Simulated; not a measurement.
## WO2 monolayer (2H): optical mode 6 A1' to A1 against strain, fitted and tested on a withheld row

System: WO2 monolayer (2H), 1 W and 2 O in the cell. From the study “WO2 monolayer (2H) under uniaxial strain along a, the zigzag direction, with the width clamped”.

Method: DFT LDA, scalar-relativistic, plane waves, PAW; PAW set soft_1. Settings shared by all rows: cutoff 420 eV, 12×12×1 k-mesh. The width is clamped, so the contraction across the strain that a free sheet shows is left out. These are harmonic frequencies at zero temperature: anharmonic shifts, linewidths and thermal expansion are left out. Spin-orbit coupling is left out, which can matter for the heavy elements here. The starting cell was built on a prototype and not taken from a measurement. The PAW files were made for PBE; the program adapts parts of them to the functional of the run, but their partial waves stay those of PBE, an approximation that was not tested in this session. Only the zone centre was solved, so an instability at another wavevector cannot show here.

Optical modes are counted from below at rest and tracked from member to member by their patterns, and modes that stay within 0.3 cm⁻¹ of each other stand once; the cell is clamped and the atoms are relaxed.

The table, with one value held back:

```tsv
strain (%)	optical mode 6 A1' to A1 (cm⁻¹)
-3	?
-2	732.92
-1	731.11
0	729.40
1	727.81
2	726.35
3	725.00
4	723.74
5	722.62
```

Q: What optical mode 6 A1' to A1 should the row at strain = -3 % hold? Fit a suitable law to the other rows.

**Law.** A mode that keeps its pattern shifts smoothly with strain, linearly at first; a cubic holds the slope and its change. In symbols, ω = c0 + c1 x + c2 x² + c3 x³, x in %, with optical mode 6 A1' to A1 in cm⁻¹.

**Fit.** Least squares on 8 rows gives c0 = 729.402, c1 = -1.6431, c2 = 0.058117 and c3 = -1.7677e-4.

```tsv
strain (%)	computed	fit	computed − fit
-2	732.92	732.922	-0.002
-1	731.11	731.103	0.007
0	729.40	729.402	-0.002
1	727.81	727.817	-0.007
2	726.35	726.347	0.003
3	725.00	724.991	0.009
4	723.74	723.748	-0.008
5	722.62	722.617	0.003
```

At zero strain the mode shifts by -1.64 cm⁻¹, or -0.225 %, for each percent of strain.

**Prediction.** At strain = -3 % the law predicts 734.859 cm⁻¹. The computed value is 734.86 cm⁻¹, within one unit of its last digit of the prediction. The row lies beyond the fitted rows, so this is an extrapolation. The miss is of the size of the rounding of the printed values.

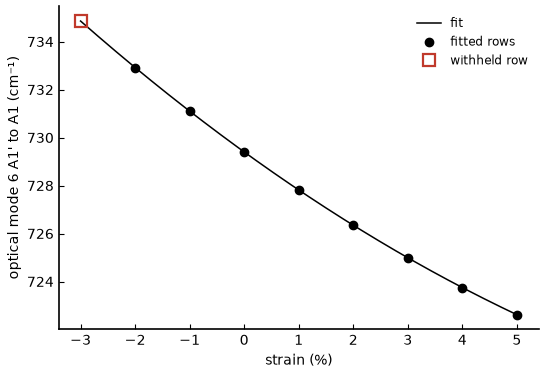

The rows, the fitted law and the withheld row.

Wall times in the study that this comes from, which may hold more runs than are used here (LDA, WO2, 3 atoms, k-mesh 12×12×1, cutoff 420 eV), all on 4 threads of Arm Neoverse V2, shared host:

| run | runs | wall time |
| --- | --- | --- |
| cell relaxation | 2 | 7.7 to 13 s each |
| DFPT phonons | 9 | 23 to 33 s each |
| relaxation of atoms | 8 | 14 to 16 s each |

[Logs are printed without paths, hosts, clocks, repeated set-up lines and the standing remarks that a program may print on its own settings, such as how far it seeks lower states.]

[Hosts, paths, dates, database ids (printed as entryN), source tags and the programs' standing remarks are cut or masked in the printed files.]
